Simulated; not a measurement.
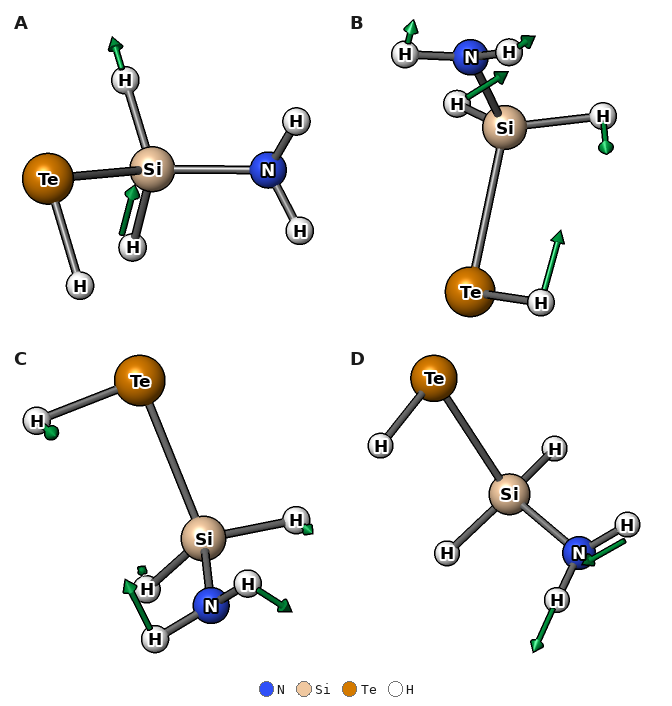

4 normal modes of one molecule or complex, as arrows. Harmonic vibrations computed with RKS PBE0-D4/def2-TZVP, core potentials on Te at a stationary point of the same level.

**Match the panels to the wavenumbers 216 cm⁻¹, 411 cm⁻¹, 2247 cm⁻¹, 3685 cm⁻¹.**

A: 2247 cm⁻¹, out-of-phase stretching of 2 Si–H bonds
B: 411 cm⁻¹, angle bending
C: 216 cm⁻¹, a torsion or out-of-plane motion in which bond lengths and bond angles hardly change
D: 3685 cm⁻¹, out-of-phase stretching of 2 N–H bonds

Run time: the PBE0-D4/def2-TZVP vibrational analysis behind this (8 atoms in its input) took 91 s of wall time on 2 threads of Arm Neoverse V2. The host was shared, so the time is rough. The program was a development build.
